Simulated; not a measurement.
# Barriers and T(E) in SiC/MgB2, part 2 of 5

Is SiC/MgB2 a contact for electrons or for holes? The semiconductor is SiC zinc blende(111), undoped, with its far face capped by hydrogen, and the metal is MgB2 AlB2(0001), in direct contact. After relaxation the nearest pair at the metal is Mg–Si at 3.01 Å, at a slant. The common net has a side of 3.097 Å, which strains the semiconductor by +0.0 % and the metal by +0.9 %, against typed lattice constants near PBE's. The first steps treat the bulk crystals alone.

PBE DFT, plane waves, PAW files (the session's first sound run).

So far. Step 2 (The strained electrode, 6 atoms, electrode SiC zinc …): Little changed from the start: no atom moved by 0.005 Å and no cell edge by 0.1 %.

### Step 4. Relaxing the interfaces

System of this step: SiC/MgB2. The cell holds 20 atoms: 6 C, 6 Si, 3 Mg, 4 B and 1 H. Cell: a = 3.097 Å, b = 3.097 Å, c = 38.162 Å, α = 90.0°, β = 90.0°, γ = 120.0°. Vacuum lies along c.

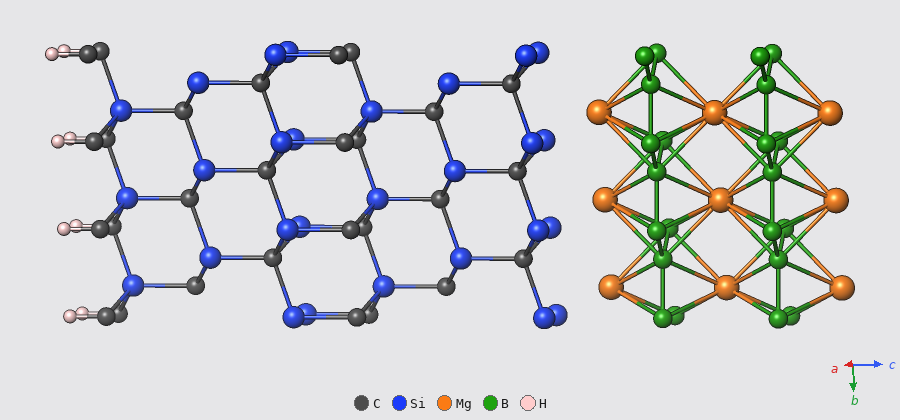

The cell of this step (carbon dark grey, silicon blue, magnesium orange, boron green, hydrogen pink). Bonds to atoms that aren't drawn are left out. 1×3×1 cells are drawn. Some periodic images of atoms are drawn too.

The bonds at the contact set its dipole, and with it the barrier heights, so the interface is relaxed first in a short slab. The dipole correction removes the field between the unlike outer faces.

File input.yaml:

```yaml
crystal:
  lattice:
    - [3.097, 0.0, 0.0]
    - [-1.5485, 2.6820806755, 0.0]
    - [0.0, 0.0, 38.1624513168]
  atoms:
    - { symbol: C, position: [0.0, 0.0, 0.2096301397] }
    - { symbol: Si, position: [0.33333333, 0.66666667, 0.2261966015] }
    - { symbol: C, position: [0.33333333, 0.66666667, 0.2758959868] }
    - { symbol: Si, position: [0.66666667, 0.33333333, 0.2924624486] }
    - { symbol: C, position: [0.66666667, 0.33333333, 0.342161834] }
    - { symbol: Si, position: [0.0, 0.0, 0.3587282958] }
    - { symbol: C, position: [0.0, 0.0, 0.4090395293] }
    - { symbol: Si, position: [0.33333333, 0.66666667, 0.4256059911] }
    - { symbol: C, position: [0.33333333, 0.66666667, 0.4753053765] }
    - { symbol: Si, position: [0.66666667, 0.33333333, 0.4918718383] }
    - { symbol: C, position: [0.66666667, 0.33333333, 0.5415712237] }
    - { symbol: Si, position: [0.0, 0.0, 0.5581376855] }
    - { symbol: Mg, position: [0.33333333, 0.66666667, 0.6065101785] }
    - { symbol: B, position: [0.66666667, 0.33333333, 0.652475099] }
    - { symbol: B, position: [0.0, 0.0, 0.652475099] }
    - { symbol: Mg, position: [0.33333333, 0.66666667, 0.6984400194] }
    - { symbol: B, position: [0.66666667, 0.33333333, 0.7444049399] }
    - { symbol: B, position: [0.0, 0.0, 0.7444049399] }
    - { symbol: Mg, position: [0.33333333, 0.66666667, 0.7903698603] }
    - { symbol: H, position: [0.0, 0.0, 0.1808059955] }
kpoints:
  mp_grid: { grid: [8, 8, 1] }
scf:
  occupations: { method: fermi_dirac, width: 0.1 }
  max_iter: 150
hamiltonian:
  xc: pbe
efield:
  axis: 3
  dipole_correction: true
relax:
  f_tol: 0.04
  max_steps: 60
output:
  forces: true
```

Started as:

```sh
$ dft run input.yaml --threads 4 --pin off --max-ram 12288MiB --backend cpu --events-out ev --progress --plain --runs-dir out
```

Numbers of over 12 decimals in the logs are rounded to 6 here.

What it wrote:

```text
[...]
Crystal: 20 atoms, lattice volume = 316.993 Å³
Basis set: ecut = 420 eV, 6151 PW (Γ), exchange–correlation on 48×48×512 points (8 copies of the dense FFT grid, shifted against one another)
Bands: 66, of which v1, the nominal top of the filled ones, is band 46 counted from 1 (45 counted from 0)
Symmetry: 6 space group operations
[...]
k-points: 10 of 64 (time reversal used)
[...]
SCF iter   1: F=—  HF=-11733.217597 eV  |F-HF|=—  |Δ(HF+E_count)|=         —  Δρ=4.33e-3  dr2=1.45e0  ethr=1.77e-3  p=-0.100 e·Å  D=-5.73e-2 V/Å  ΔV_dip=2.19 eV  dr2_dipole=1.09e0  V_vac-E_F(+/−)=3.83/1.62 eV  ⟨swp⟩=8.6  Hψ=3603  notcnv=0  defer=29
efield: sawtooth ramp at fractional position 0.9356 (placed from the atoms, in the widest stretch of the axis that holds none; the zero of the levels goes with the place), width 0.1000; the density the first Hamiltonian is built on has a dipole p = -0.100 e·Å; the dipole correction subtracts the counter field D = -5.73e-2 V/Å, which shifts the + side's vacuum level by +2.19 eV against the − side's; the planar-averaged density in the ramp window peaks in size at 2.2e-4 e/Å³
[...]
SCF iter   2: F=—  HF=-11733.234737 eV  |F-HF|=—  |Δ(HF+E_count)|=   1.71e-2  Δρ=5.44e-3  dr2=7.03e-1  ethr=1.59e-3  p=-0.024 e·Å  D=-1.37e-2 V/Å  ΔV_dip=0.52 eV  dr2_dipole=7.32e-3  V_vac-E_F(+/−)=4.03/3.50 eV  ⟨swp⟩=3.6  Hψ=1072  notcnv=0  defer=90
[...]
SCF iter   8: F=-11733.118101 eV  HF=-11733.118111 eV  |F-HF|=9.90e-6  |Δ(HF+E_count)|=   1.67e-5  Δρ=3.30e-5  dr2=1.30e-5  ethr=4.40e-8  p=-0.045 e·Å  D=-2.57e-2 V/Å  ΔV_dip=0.98 eV  dr2_dipole=5.57e-7  V_vac-E_F(+/−)=4.04/3.06 eV  ⟨swp⟩=4.0  Hψ=2252  notcnv=0
WARN: efield: at this solve's end the planar-averaged density reaches 4.47e-5 e/Å³ inside the ramp window [0.9094, 0.0618] (bound 1e-5 e/Å³); the window's nearer edge stands 4.54 Å from this solve's nearest atom along the axis. Its work functions, free energy, forces, stress, dipole, levels and responses can be off, and this figure does not tell by how much. A short vacuum, a low `basis.ecutwfc` or `basis.ecutrho_ratio` and negative occupations (`scf.occupations.method`) can put density there. See the manual's quickstart, § The vacuum guard
SCF 1 converged in 8 iterations: F = -11733.118101 eV  dr2 = 1.30e-5
[...]
relax step   1: F+E_penalty+E_count = -11733.11810089 eV  Δ(F+E_penalty+E_count) = +0.000e0 eV  max|allowed force component| = 2.612e0 eV/Å  Δτ_max = 0.0000 Å  (8 SCF iters, dr2 threshold 4.00e-5 eV, accepted)
[...]
SCF iter   1: F=—  HF=-11733.946708 eV  |F-HF|=—  |Δ(HF+E_count)|=         —  Δρ=1.24e-2  dr2=1.06e0  ethr=1.20e-3  p=-0.045 e·Å  D=-2.57e-2 V/Å  ΔV_dip=0.98 eV  dr2_dipole=1.79e-2  V_vac-E_F(+/−)=4.17/3.19 eV  ⟨swp⟩=1.0  Hψ=2718  notcnv=0  defer=90
efield: sawtooth ramp at fractional position 0.9356 (handed on by an earlier solve), width 0.1000; the density the first Hamiltonian is built on has a dipole p = -0.045 e·Å; the dipole correction subtracts the counter field D = -2.57e-2 V/Å, which shifts the + side's vacuum level by +0.98 eV against the − side's; the planar-averaged density in the ramp window peaks in size at 4.9e-5 e/Å³
[...]
SCF iter   2: F=—  HF=-11734.499546 eV  |F-HF|=—  |Δ(HF+E_count)|=   5.53e-1  Δρ=1.48e-2  dr2=4.78e1  ethr=1.16e-3  p=0.038 e·Å  D=2.14e-2 V/Å  ΔV_dip=-0.82 eV  dr2_dipole=4.49e1  V_vac-E_F(+/−)=3.45/4.27 eV  ⟨swp⟩=4.8  Hψ=1885  notcnv=0  defer=121  recentre
[...]
SCF iter  12: F=-11733.698072 eV  HF=-11733.698074 eV  |F-HF|=1.27e-6  |Δ(HF+E_count)|=   3.03e-5  Δρ=3.04e-5  dr2=3.54e-6  ethr=1.10e-7  p=-0.030 e·Å  D=-1.74e-2 V/Å  ΔV_dip=0.66 eV  dr2_dipole=8.70e-7  V_vac-E_F(+/−)=4.05/3.39 eV  ⟨swp⟩=3.5  Hψ=2129  notcnv=0
[...]
SCF 2 converged in 12 iterations: F = -11733.698072 eV  dr2 = 3.54e-6
[...]
relax step   2: F+E_penalty+E_count = -11733.69807234 eV  Δ(F+E_penalty+E_count) = -5.800e-1 eV  max|allowed force component| = 7.082e-1 eV/Å  Δτ_max = 0.1921 Å  (12 SCF iters, dr2 threshold 1.00e-4 eV, accepted)
[...]
SCF iter  11: F=-11733.848958 eV  HF=-11733.848964 eV  |F-HF|=5.53e-6  |Δ(HF+E_count)|=   1.82e-6  Δρ=2.32e-5  dr2=6.22e-6  ethr=3.45e-8  p=-0.020 e·Å  D=-1.17e-2 V/Å  ΔV_dip=0.45 eV  dr2_dipole=1.80e-7  V_vac-E_F(+/−)=4.07/3.63 eV  ⟨swp⟩=4.8  Hψ=1873  notcnv=0
[...]
SCF 3 converged in 11 iterations: F = -11733.848958 eV  dr2 = 6.22e-6
relax step   3: F+E_penalty+E_count = -11733.84895808 eV  Δ(F+E_penalty+E_count) = -1.509e-1 eV  max|allowed force component| = 2.048e-1 eV/Å  Δτ_max = 0.1947 Å  (11 SCF iters, dr2 threshold 3.14e-5 eV, accepted)
[...]
relax step   4: F+E_penalty+E_count = -11733.86260545 eV  Δ(F+E_penalty+E_count) = -1.365e-2 eV  max|allowed force component| = 1.513e-1 eV/Å  Δτ_max = 0.0977 Å  (10 SCF iters, dr2 threshold 3.08e-6 eV, accepted)
[...]
relax step   5: F+E_penalty+E_count = -11733.86155246 eV  Δ(F+E_penalty+E_count) = +1.053e-3 eV  max|allowed force component| = 1.821e-1 eV/Å  Δτ_max = 0.0240 Å  (7 SCF iters, dr2 threshold 1.91e-6 eV, rejected (line search))
SCF iter   1: F=—  HF=-11733.864295 eV  |F-HF|=—  |Δ(HF+E_count)|=         —  Δρ=4.52e-4  dr2=1.23e-3  ethr=2.40e-5  p=-0.022 e·Å  D=-1.24e-2 V/Å  ΔV_dip=0.47 eV  dr2_dipole=1.28e-4  V_vac-E_F(+/−)=4.05/3.58 eV  ⟨swp⟩=2.0  Hψ=1194  notcnv=0  defer=112
[...]
SCF iter   8: F=-11733.863771 eV  HF=-11733.863771 eV  |F-HF|=6.19e-9  |Δ(HF+E_count)|=   1.57e-8  Δρ=1.33e-6  dr2=5.66e-9  ethr=1.10e-10  p=-0.020 e·Å  D=-1.12e-2 V/Å  ΔV_dip=0.43 eV  dr2_dipole=1.06e-9  V_vac-E_F(+/−)=4.05/3.63 eV  ⟨swp⟩=4.9  Hψ=1856  notcnv=0
[...]
SCF 6 converged in 8 iterations: F = -11733.863771 eV  dr2 = 5.66e-9
relax step   6: F+E_penalty+E_count = -11733.86377097 eV  Δ(F+E_penalty+E_count) = -1.166e-3 eV  max|allowed force component| = 2.138e-2 eV/Å  Δτ_max = 0.0116 Å  (8 SCF iters, accepted)
SCF converged after 8 iterations
Free energy (F): -11733.863771 eV
[...]
Internal energy: -11733.810502 eV  (E = F + TS)
E sigma→0 (E₀):  -11733.837137 eV
Entropy (-TS):   -0.053269 eV (-2.663 meV/atom)
Fermi energy:    4.698122 eV
Dipole field:    D = -0.011234 V/Å  (p = -0.019680 e·Å, saw-weighted, corrected)
Work function:   Φ+ = 4.0534 eV (in doubt: plateau slope 1.1e-2 eV/Å)   Φ− = 3.6263 eV
Levels:          The Fermi level and band energies are counted from a zero that moves with the ramp; work functions are not
Vacuum region:   at the solve's end the planar-averaged density reaches 9.68e-5 e/Å³ inside the ramp window [0.9094, 0.0618] (bound 1e-5 e/Å³)
[...]
--- Forces (eV/Å), atoms counted from 1 ---
  atom   1  C     -0.00000000     0.00000000    -0.00303499
  atom   2  Si     0.00000000    -0.00000000    -0.00158053
  atom   3  C     -0.00000000     0.00000000     0.00206455
  atom   4  Si     0.00000000    -0.00000000    -0.00513254
  atom   5  C     -0.00000000     0.00000000     0.00517266
  atom   6  Si     0.00000000    -0.00000000    -0.00902836
  atom   7  C     -0.00000000     0.00000000     0.00838271
  atom   8  Si     0.00000000    -0.00000000    -0.00799022
  atom   9  C     -0.00000000     0.00000000     0.00914967
  atom  10  Si     0.00000000    -0.00000000    -0.01306049
  atom  11  C     -0.00000000     0.00000000     0.02137699
  atom  12  Si     0.00000000    -0.00000000    -0.01353279
  atom  13  Mg    -0.00000000     0.00000000     0.00359819
  atom  14  B     -0.00000000     0.00000000     0.00499151
  atom  15  B      0.00000000    -0.00000000    -0.00700540
  atom  16  Mg     0.00000000    -0.00000000     0.00098484
  atom  17  B     -0.00000000     0.00000000    -0.00836087
  atom  18  B      0.00000000    -0.00000000     0.00506070
  atom  19  Mg     0.00000000    -0.00000000     0.00675723
  atom  20  H      0.00000000    -0.00000000     0.00118412
  max |Σ_I F_I| component: 3.02e-6 eV/Å
--- Relaxed structure (6 steps of the walk, 5 accepted, 0 SCFs on fresh bases) ---
  F+E_penalty+E_count = -11733.86377097 eV   max|allowed force component| = 2.138e-2 eV/Å
  atoms:
    - { symbol: C, position: [1.2952601957406752e-17, -1.582067777313815e-17, 0.205562] }
    - { symbol: Si, position: [0.333333, 0.666667, 0.221185] }
    - { symbol: C, position: [0.333333, 0.666667, 0.270844] }
    - { symbol: Si, position: [0.666667, 0.333333, 0.287447] }
    - { symbol: C, position: [0.666667, 0.333333, 0.337117] }
    - { symbol: Si, position: [1.2952601957406749e-17, -1.5820677773138157e-17, 0.353693] }
    - { symbol: C, position: [1.2952601957406749e-17, -1.5820677773138157e-17, 0.403364] }
    - { symbol: Si, position: [0.333333, 0.666667, 0.419941] }
    - { symbol: C, position: [0.333333, 0.666667, 0.469626] }
    - { symbol: Si, position: [0.666667, 0.333333, 0.486156] }
    - { symbol: C, position: [0.666667, 0.333333, 0.535796] }
[...]
- { symbol: Mg, position: [0.333333, 0.666667, 0.616522] }
    - { symbol: B, position: [0.666667, 0.333333, 0.662248] }
    - { symbol: B, position: [1.295260195740675e-17, -1.5820677773138178e-17, 0.662542] }
    - { symbol: Mg, position: [0.333333, 0.666667, 0.708105] }
    - { symbol: B, position: [0.666667, 0.333333, 0.754562] }
    - { symbol: B, position: [1.2952601957406746e-17, -1.5820677773138188e-17, 0.754273] }
    - { symbol: Mg, position: [0.333333, 0.666667, 0.797829] }
    - { symbol: H, position: [1.2952601957406752e-17, -1.582067777313815e-17, 0.176579] }
```

Elapsed: 26 s, on 4 threads of Intel Xeon Platinum 8488C (Sapphire Rapids), shared host; peak memory 0.88 GiB; 95 s of CPU time.

Relaxation path:

| step | energy less that of the first step (eV) | largest force component (eV/Å) |
| --- | --- | --- |
| 1 | 0.0000 | 2.6120 |
| 2 | -0.5800 | 0.7082 |
| 3 | -0.7309 | 0.2048 |
| 4 | -0.7445 | 0.1513 |
| 5 | -0.7435 | 0.1821 |
| 6 | -0.7457 | 0.0214 |

Relaxation step 5 was tried and not accepted.

The run keeps the 6 symmetry operations that it works with, so distortions that break them were not tested.

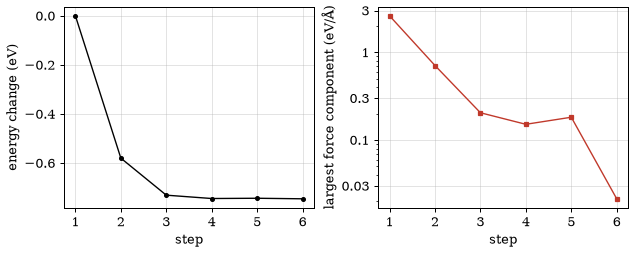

Energy and largest force along the relaxation.

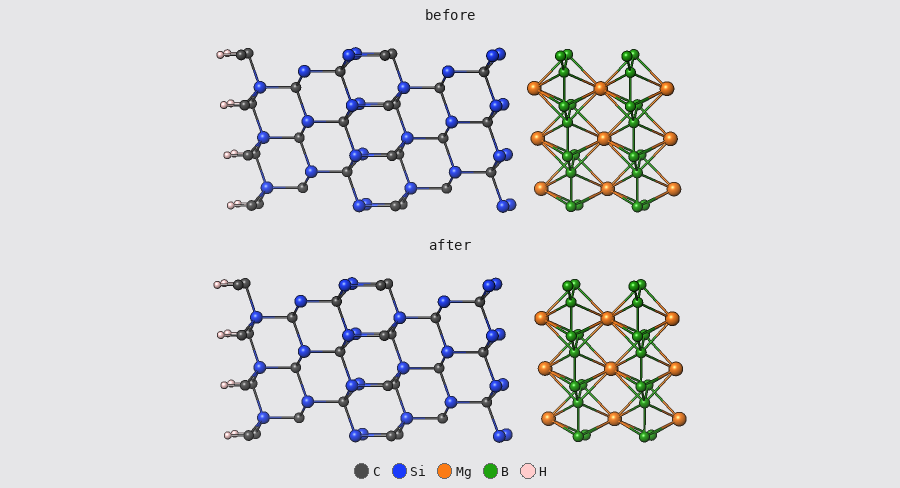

The structure before and after the relaxation, drawn at the same scale. Bonds to atoms that aren't drawn are left out.

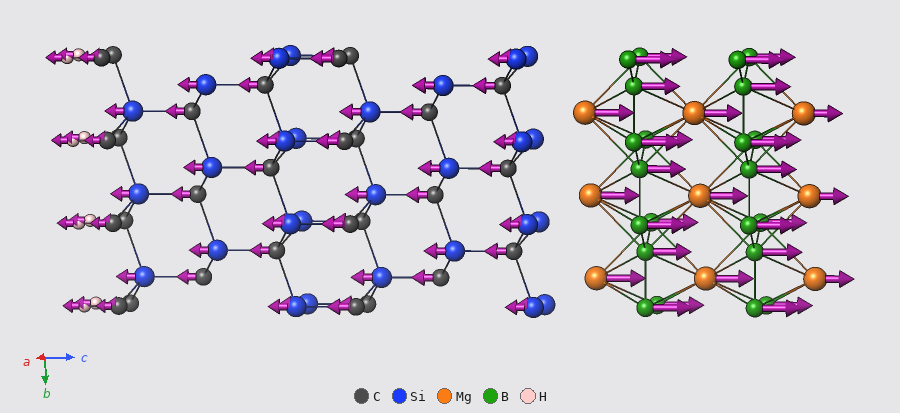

Displacements in the relaxation, exaggerated; the longest in the cell stands for 0.39 Å. Bonds to atoms that aren't drawn are left out. 1×3×1 cells are drawn. Some periodic images of atoms are drawn too.

The atoms that moved most (Å):

| atom | dx | dy | dz | length |
| --- | --- | --- | --- | --- |
| B17 | 0.000 | 0.000 | 0.388 | 0.388 |
| B15 | 0.000 | 0.000 | 0.384 | 0.384 |
| Mg13 | 0.000 | 0.000 | 0.382 | 0.382 |
| B18 | 0.000 | 0.000 | 0.377 | 0.377 |
| B14 | 0.000 | 0.000 | 0.373 | 0.373 |
| Mg16 | 0.000 | 0.000 | 0.369 | 0.369 |
| Mg19 | 0.000 | 0.000 | 0.285 | 0.285 |
| C11 | 0.000 | 0.000 | -0.220 | 0.220 |

Numbers from this step:

* free energy: -11733.8638 eV
* Fermi energy: 4.698 eV

The largest force component on a free atom ends at 0.021 eV/Å. At one or more of this run's solves the program warned of density in the dipole ramp over its bound, where dipole, forces and levels can be off.

[end of part 2 of 5]

[Logs are printed without paths, hosts, clocks, repeated set-up lines and the standing remarks that a program may print on its own settings, such as how far it seeks lower states.]

[Hosts, paths, dates, database ids (printed as entryN), source tags and the programs' standing remarks are cut or masked in the printed files.]
